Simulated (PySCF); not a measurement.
**Excited-state calculation of C3H5NOSSi**

The run: excited-state calculation of C3H5NOSSi, SMILES [SiH3]Sc1ccno1. Method and program: TDDFT PBE0/def2-SVPD, vertical, gas phase, core orbitals frozen in the response (PySCF 2.14.0).

The geometry comes from this level: GFN2-xTB.

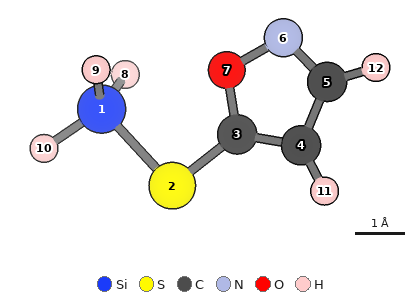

Fig. 1: The structure as given in the input (ball-and-stick view, seen at a tilt; atoms are numbered from 1 in the order of the input).

## Input file
```
{"job": {"kind": "uv", "xc": "PBE0", "basis": "def2-SVPD", "nstates": 6, "ntriplets": 2}, "charge": 0, "multiplicity": 1}
Si     2.387591    -0.588642    -0.121166
S      1.065123     0.643970    -1.341178
C     -0.354086     0.381224    -0.401173
C     -1.646293     0.825799    -0.515990
C     -2.288053     0.228292     0.587505
N     -1.462841    -0.498216     1.288056
O     -0.247049    -0.410265     0.678507
H      1.863917    -1.943553    -0.173054
H      2.414163     0.009243     1.203459
H      3.635286    -0.425442    -0.851464
H     -2.052568     1.469227    -1.265188
H     -3.313991     0.307677     0.885659
```

The first line tells a small driver script what to run in PySCF; the rest is the geometry in Å.

Run on 1 CPU thread, shared host.

Run as:
```bash
OMP_NUM_THREADS=1 python <driver script> task.json out
```

## The program's output
```
coarse grid: 11760 points
cycle   1  E = -933.8790798012  dE =  1.184e+00  |g| = 3.867e-01  |ddm| = 5.324e+00
cycle   2  E = -933.8644798622  dE =  1.460e-02  |g| = 4.789e-01  |ddm| = 1.289e+00
cycle   3  E = -933.9114203837  dE = -4.694e-02  |g| = 9.645e-02  |ddm| = 7.184e-01
cycle   4  E = -933.9131156181  dE = -1.695e-03  |g| = 4.470e-02  |ddm| = 2.067e-01
cycle   5  E = -933.9135941531  dE = -4.785e-04  |g| = 1.180e-02  |ddm| = 8.036e-02
cycle   6  E = -933.9136232198  dE = -2.907e-05  |g| = 4.265e-03  |ddm| = 2.400e-02
cycle   7  E = -933.9136277836  dE = -4.564e-06  |g| = 9.411e-04  |ddm| = 8.812e-03
final grid: 106360 points
cycle   8  E = -934.0215875436  dE = -1.477e-05  |g| = 9.248e-03  |ddm| = 8.552e-02
cycle   9  E = -934.0215614204  dE =  2.612e-05  |g| = 1.472e-02  |ddm| = 2.902e-02
cycle  10  E = -934.0216051880  dE = -4.377e-05  |g| = 1.735e-03  |ddm| = 1.718e-02
cycle  11  E = -934.0216058789  dE = -6.909e-07  |g| = 2.851e-04  |ddm| = 2.964e-03
cycle  12  E = -934.0216058982  dE = -1.930e-08  |g| = 1.116e-04  |ddm| = 6.932e-04
cycle  13  E = -934.0216059011  dE = -2.883e-09  |g| = 3.514e-05  |ddm| = 2.317e-04
cycle  14  E = -934.0216059014  dE = -2.922e-10  |g| = 1.582e-05  |ddm| = 7.761e-05
```

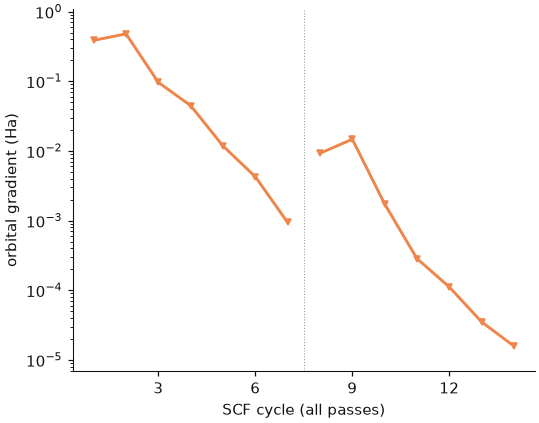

Fig. 2: Convergence of the self-consistent field: orbital gradient against the SCF cycle. The dotted line marks the change from a coarse to the final integration grid. The first 7 cycles use a coarse grid, the final grid takes over at cycle 8, and the field converges after 14 cycles in all.

```
converged SCF energy = -934.0216059014

Static polarisability (au): isotropic 90.955, principal 62.853 87.795 122.216

Singlet excitations
state   eV       nm        f      main configurations
  1   5.2056    238.2   0.00345   H->L+1 0.94
  2   5.4013    229.5   0.25707   H->L 0.96
  3   5.7716    214.8   0.00229   H->L+2 0.92
  4   6.3753    194.5   0.00387   H-1->L 0.94
  5   6.4388    192.6   0.00018   H->L+3 0.93
  6   6.6548    186.3   0.01639   H->L+4 0.80, H-2->L 0.17

Triplet excitations (Tamm-Dancoff, eV): 3.8223 4.9695
```

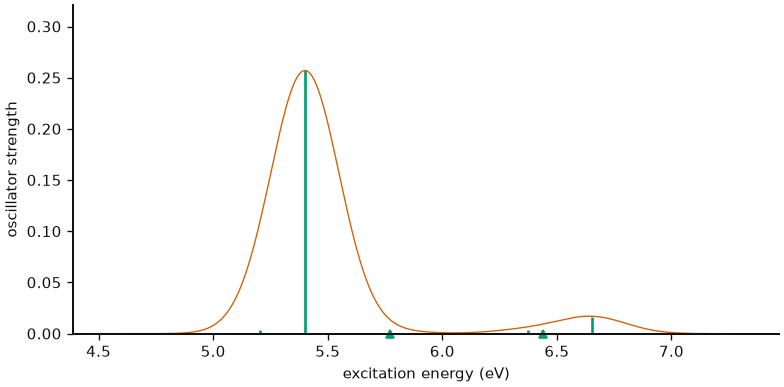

Fig. 3: Computed excitations as sticks (degenerate states added up, dark ones marked on the axis), with a Gaussian envelope of 0.35 eV full width at half maximum, scaled to the tallest. Of the 6 states the lowest lies at 5.21 eV (f = 0.003); the strongest line is at 5.40 eV, or 230 nm (f = 0.257).

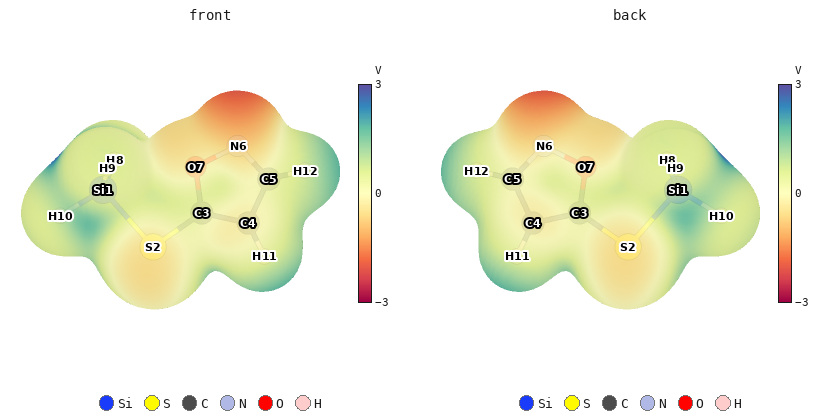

Fig. 4: The molecular electrostatic potential painted on the density surface at 0.004 e/bohr³, seen face on and from behind; the colour scale runs from red (negative) to blue (positive). Its dipole moment is 1.30 D.

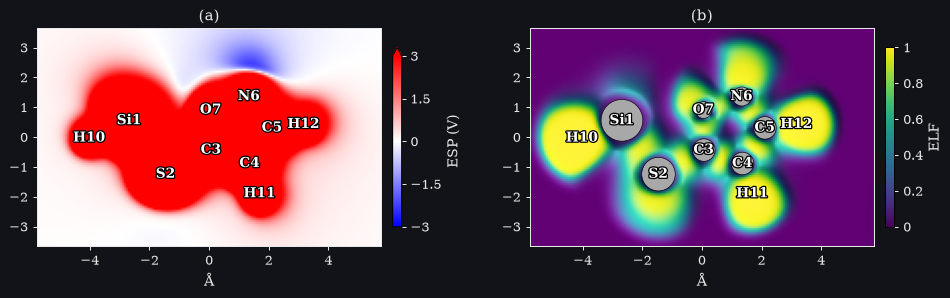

Fig. 5: (a) electrostatic potential; (b) ELF on the plane of atoms C3, O7 and N6. Grey discs, where drawn, cover atomic cores. Atoms in the plane: Si, S, C, N, O and H. C–N (1.30 Å): the ELF peaks at about 0.90 between the atoms; a multiple bond by its length, whose ELF region spreads away from the axis. C–O (1.34 Å): the ELF peaks at about 0.90 between the atoms (a shared but strongly polarised pair). C–C (1.37 Å): the ELF peaks at about 0.95 between the atoms, which marks a covalent bond. C–S (1.72 Å): the ELF peaks at about 0.95 between the atoms (a shared electron pair).

## Results in brief

- outcome: converged
- total energy: −934.021606 hartree
- HOMO: −6.78 eV
- LUMO: −0.64 eV
- dipole moment: 1.30 D
- mean polarisability: 90.95 a.u.
- lowest singlet excitation: 5.21 eV
- wall time: 29 s
- peak memory: 0.8 GiB

Hardware used: one thread of Intel Xeon 6975P-C. The machine was shared with other jobs.
